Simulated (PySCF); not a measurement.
Geometry relaxation, with input and output: Ge2NH6O

Ge2NH6O, multiplicity 2, SMILES [O][N]([GeH3])[GeH3], computed with PBE0-D3(BJ)/def2-SVP geometry optimisation, gas phase (PySCF 2.14.0).

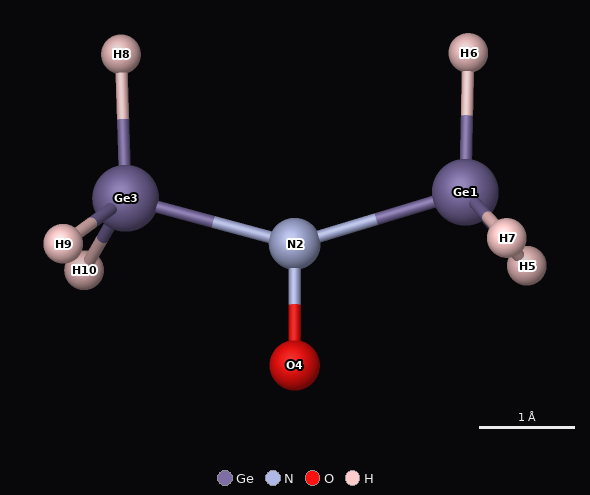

Figure 1. The input geometry (ball-and-stick view, seen on its broad side; atoms are numbered from 1 in the order of the input). Sticks mark near contacts. Bond lengths as drawn: Ge–H 1.47 to 1.52 Å, Ge–N 1.86 to 1.88 Å and N–O 1.29 Å.

The input
```
{"job": {"xc": "PBE0", "basis": "def2-SVP", "d3": "d3bj", "grid": 2, "kind": "geom", "shake": 0.01}, "charge": 0, "multiplicity": 2}
Ge     0.615678    -1.043688     1.347664
N     -0.236808     0.147813     0.171794
Ge    -0.360590     0.848649    -1.543647
O     -1.130928     0.765588     0.870125
H     -0.503918    -1.915136     1.813189
H      1.672292    -1.739714     0.588349
H      1.122305    -0.153565     2.442298
H      0.725695     0.190819    -2.385543
H     -0.124745     2.321482    -1.337940
H     -1.737428     0.552169    -1.964816
```

The first line tells a small driver script what to run in PySCF; the rest is the geometry in Å.

Hardware: 1 CPU thread, shared host.

Launch command:
```bash
OMP_NUM_THREADS=1 python <driver script> task.json out
```

The program's output
```
step   0  E = -4286.20558616  max force = 0.022939
step   1  E = -4286.21449271  max force = 0.005608
step   2  E = -4286.21538505  max force = 0.004179
step   3  E = -4286.21606518  max force = 0.002691
step   4  E = -4286.21611925  max force = 0.001512
step   5  E = -4286.21613892  max force = 0.000248
step   6  E = -4286.21613990  max force = 0.000119
optimisation converged
```

Trajectory as extended XYZ (Å, eV, eV/Å), 7 frames, from step=0 to step=6
```
10
Properties=species:S:1:pos:R:3:forces:R:3 step=0 energy=-116633.59477
Ge    0.6157   -1.0437    1.3477   -0.4546   0.6745  -0.3875
N    -0.2368    0.1478    0.1718   -0.3440   0.1364   0.6638
Ge   -0.3606    0.8487   -1.5436    1.1796  -0.1505   0.1522
O    -1.1309    0.7656    0.8701   -0.3196   0.1766   0.2317
H    -0.5039   -1.9151    1.8132   -0.4429  -0.5791   0.2815
H     1.6723   -1.7397    0.5884    0.9418  -0.7039  -0.5070
H     1.1223   -0.1536    2.4423    0.3276   0.2682   0.4946
H     0.7257    0.1908   -2.3855    0.1456  -0.0916  -0.3259
H    -0.1247    2.3215   -1.3379    0.0947   0.5240  -0.0873
H    -1.7374    0.5522   -1.9648   -1.1283  -0.2546  -0.5160
10
Properties=species:S:1:pos:R:3:forces:R:3 step=1 energy=-116633.83713
Ge    0.6058   -1.0282    1.3302   -0.2263   0.2444  -0.0327
N    -0.3350    0.2163    0.2584   -0.2144   0.2135   0.0614
Ge   -0.3419    0.8389   -1.5277    0.2884  -0.0567   0.1894
O    -1.2350    0.8427    0.9328    0.0828  -0.1201   0.0357
H    -0.4627   -1.9984    1.8421    0.0219  -0.1008   0.0197
H     1.6821   -1.7162    0.4924    0.1227  -0.0834  -0.1183
H     1.1897   -0.2019    2.4811    0.0740  -0.0312   0.0255
H     0.7677    0.1300   -2.3275   -0.0254  -0.0275  -0.0038
H    -0.0896    2.3477   -1.4227    0.0114   0.0119  -0.0545
H    -1.7395    0.5435   -2.0577   -0.1351  -0.0502  -0.1223
10
Properties=species:S:1:pos:R:3:forces:R:3 step=2 energy=-116633.86141
Ge    0.5937   -1.0131    1.3218   -0.0367   0.0481  -0.0440
N    -0.3649    0.2404    0.2840   -0.2149   0.2133   0.0346
Ge   -0.3363    0.8347   -1.5091    0.1213  -0.0772   0.0300
O    -1.2694    0.8630    0.9529    0.0848  -0.1129   0.0433
H    -0.4403   -2.0229    1.8379    0.0264  -0.0301  -0.0025
H     1.6612   -1.6762    0.4343   -0.0066   0.0057  -0.0187
H     1.2147   -0.2222    2.4806    0.0305  -0.0204   0.0009
H     0.7796    0.0930   -2.2687   -0.0105  -0.0216   0.0064
H    -0.0703    2.3443   -1.4498   -0.0008   0.0010  -0.0211
H    -1.7265    0.5334   -2.0823    0.0064  -0.0059  -0.0288
10
Properties=species:S:1:pos:R:3:forces:R:3 step=3 energy=-116633.87991
Ge    0.5731   -0.9850    1.3011    0.1384  -0.1265  -0.0310
N    -0.4212    0.2852    0.3283   -0.1352   0.1117   0.0671
Ge   -0.3256    0.8226   -1.4773   -0.0094  -0.0494  -0.1213
O    -1.3276    0.8899    1.0040    0.0468  -0.0401  -0.0153
H    -0.4004   -2.0561    1.8151   -0.0089   0.0322  -0.0035
H     1.6075   -1.5889    0.3282   -0.0416   0.0267   0.0410
H     1.2570   -0.2538    2.4651   -0.0224   0.0089  -0.0061
H     0.8018    0.0202   -2.1536   -0.0014   0.0052   0.0282
H    -0.0340    2.3288   -1.4917   -0.0073   0.0051   0.0085
H    -1.6891    0.5115   -2.1176    0.0411   0.0261   0.0324
10
Properties=species:S:1:pos:R:3:forces:R:3 step=4 energy=-116633.88139
Ge    0.5747   -0.9844    1.2965    0.0632  -0.0578  -0.0167
N    -0.4293    0.2909    0.3342   -0.0778   0.0669   0.0269
Ge   -0.3251    0.8201   -1.4755   -0.0053  -0.0226  -0.0527
O    -1.3353    0.8933    1.0103    0.0455  -0.0390  -0.0104
H    -0.3978   -2.0557    1.8101   -0.0089   0.0160   0.0029
H     1.6034   -1.5813    0.3172   -0.0189   0.0133   0.0182
H     1.2605   -0.2552    2.4601   -0.0129   0.0063   0.0013
H     0.8055    0.0100   -2.1343    0.0067   0.0007   0.0119
H    -0.0308    2.3261   -1.4958   -0.0045   0.0016   0.0035
H    -1.6842    0.5107   -2.1213    0.0128   0.0146   0.0150
10
Properties=species:S:1:pos:R:3:forces:R:3 step=5 energy=-116633.88192
Ge    0.5769   -0.9855    1.2939   -0.0017   0.0045  -0.0105
N    -0.4317    0.2929    0.3346    0.0047  -0.0069   0.0062
Ge   -0.3254    0.8192   -1.4777    0.0016  -0.0020   0.0128
O    -1.3343    0.8890    1.0176   -0.0034   0.0051  -0.0058
H    -0.4005   -2.0513    1.8087   -0.0021   0.0023   0.0024
H     1.6036   -1.5813    0.3155    0.0080  -0.0060  -0.0029
H     1.2587   -0.2531    2.4577   -0.0027   0.0007   0.0012
H     0.8084    0.0062   -2.1265    0.0017   0.0002   0.0024
H    -0.0308    2.3253   -1.4986   -0.0002   0.0007  -0.0030
H    -1.6834    0.5131   -2.1238   -0.0059   0.0015  -0.0028
10
Properties=species:S:1:pos:R:3:forces:R:3 step=6 energy=-116633.88195
Ge    0.5773   -0.9857    1.2932   -0.0032   0.0034  -0.0016
N    -0.4317    0.2928    0.3348    0.0022   0.0000  -0.0061
Ge   -0.3253    0.8189   -1.4772    0.0010  -0.0008   0.0057
O    -1.3348    0.8899    1.0164    0.0001  -0.0013   0.0026
H    -0.4012   -2.0502    1.8085   -0.0005  -0.0006   0.0018
H     1.6047   -1.5827    0.3159    0.0010  -0.0010  -0.0003
H     1.2578   -0.2526    2.4572    0.0003  -0.0004   0.0015
H     0.8090    0.0056   -2.1248    0.0009  -0.0001  -0.0001
H    -0.0307    2.3250   -1.4989    0.0003   0.0002  -0.0019
H    -1.6835    0.5133   -2.1236   -0.0020   0.0005  -0.0016
```

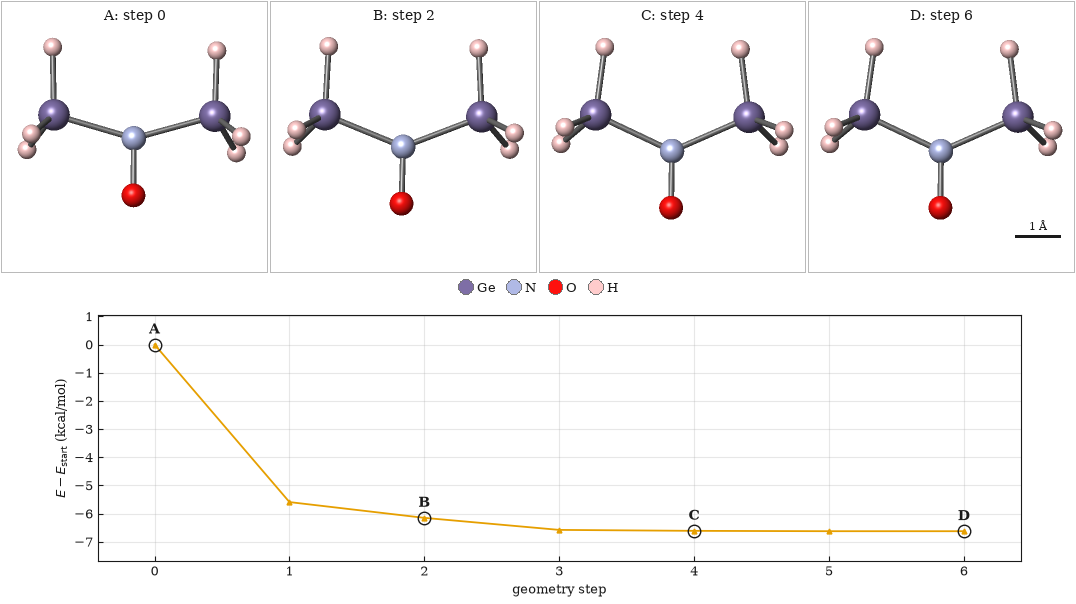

Figure 2. Frames of the relaxation (ball-and-stick view, seen at a tilt) above the curves, on which the letters mark them (steps are counted from 0).

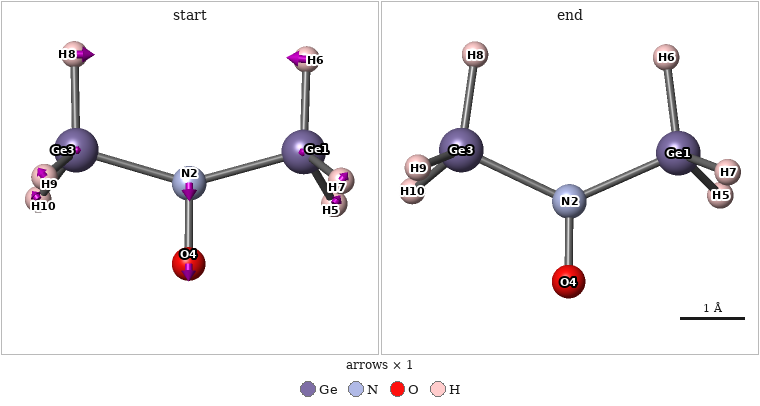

Figure 3. Before (left) and after (right) the relaxation, at one scale (ball-and-stick view, seen at a tilt). The pink arrows give the displacements, at true length. The largest moves after the best rigid fit, 0.33 Å, are those of H6 and H8. Largest moves by element: H 0.33 Å, N 0.29 Å, O 0.28 Å, Ge 0.09 Å. Among the contacts that change: Ge3–H10 1.470 → 1.535 Å, Ge1–H6 1.476 → 1.539 Å, Ge1–H5 1.493 → 1.535 Å, Ge1–H7 1.499 → 1.535 Å. Among the angles that change: Ge1–N2–Ge3 148.0° → 130.1°, Ge1–N2–O4 106.2° → 115.0°, N2–Ge1–H5 103.0° → 107.4°. After 6 geometry steps the energy has fallen by 6.62 kcal/mol. The largest force component goes from 1.2 to 0.0061 eV/Å. (Atoms are counted from 1 in the order of the input.)

Results in brief

- outcome: converged
- total energy: −4286.216140 hartree
- ⟨S²⟩: 0.753
- dipole moment: 2.63 D
- point group: C2v
- wall time: 95 s
- peak memory: 0.64 GiB

Hardware: one thread of Intel Xeon Platinum 8488C. The machine was shared with other jobs.
